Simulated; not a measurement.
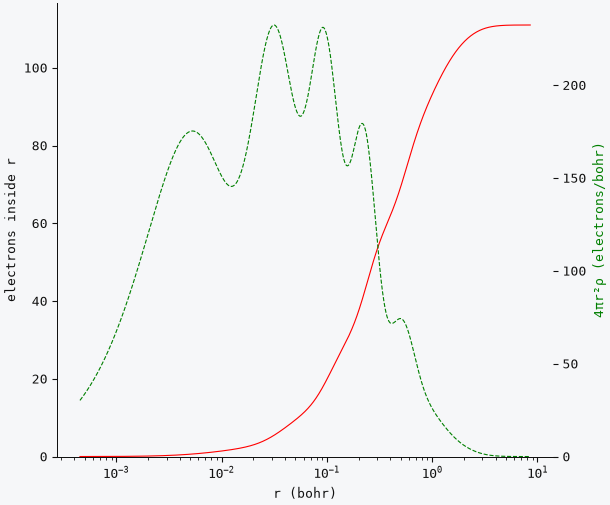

The neutral roentgenium atom in the configuration [Rn] 5f14 6d10 7s1 (high spin). Theory: scalar-relativistic Kohn-Sham, OLYP, spin-polarised, spherical densities, point nucleus (computed with the in-house radial solver).

```
Z 111
configuration [Rn] 5f14 6d10 7s1
relativity scalar-relativistic
functional optx,lyp
spin polarised
nucleus point
c 137.035999084
```

The run was one of a batch (task.json lists them), launched with:
```bash
python run_ks.py task.json out
```

The plot shows the number of electrons inside radius r (solid) and the radial density 4πr²ρ (dashed).

What does the plot show?

The count levels off at 111 electrons. Half of them lie within 0.320 bohr, 90 % within 1.33 bohr and 99 % within 2.98 bohr. The radial density has minima at 0.0124, 0.0561, 0.156 and 0.411 bohr, where the count stands at 1.8, 10.5, 30.2 and 62.8; these part the shells that the density resolves.

The run behind this took 0.57 s (wall time) on one thread (processor not recorded).
